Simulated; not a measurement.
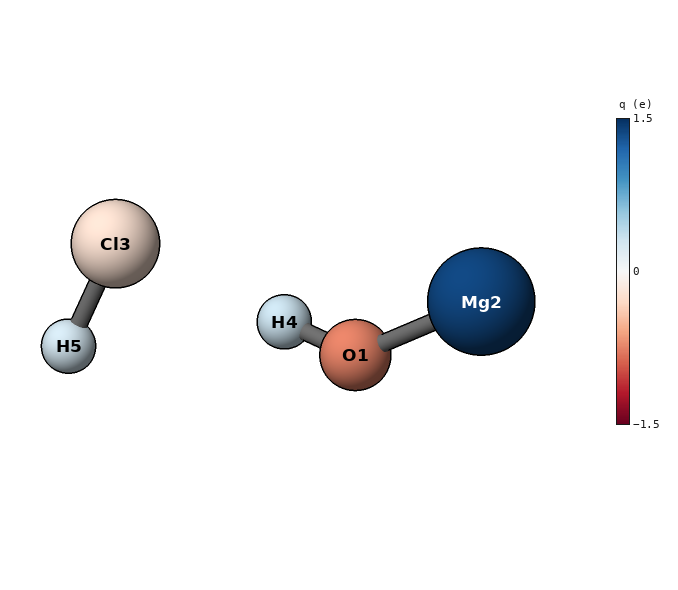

Atoms are coloured by their Mulliken charges. State: charge +1, singlet. Computed geometry: PBE0-D4/def2-TZVP optimisation. No frequency run is at hand to confirm it as a minimum. Method: RKS PBE0-D4/def2-TZVP.

Give the Mulliken charges atom by atom.

```
atom  value (e)
  O1      −0.74
 Mg2       1.37
 Cl3      −0.23
  H4       0.32
  H5       0.28
```

Mulliken values depend strongly on the basis set and can even reverse the polarity of a bond.

Run time: the PBE0-D4/def2-TZVP run behind this (5 atoms in its input) took 19 s (wall time) on 2 threads of Arm Neoverse V2. The host was shared with other jobs. The program was a development build.
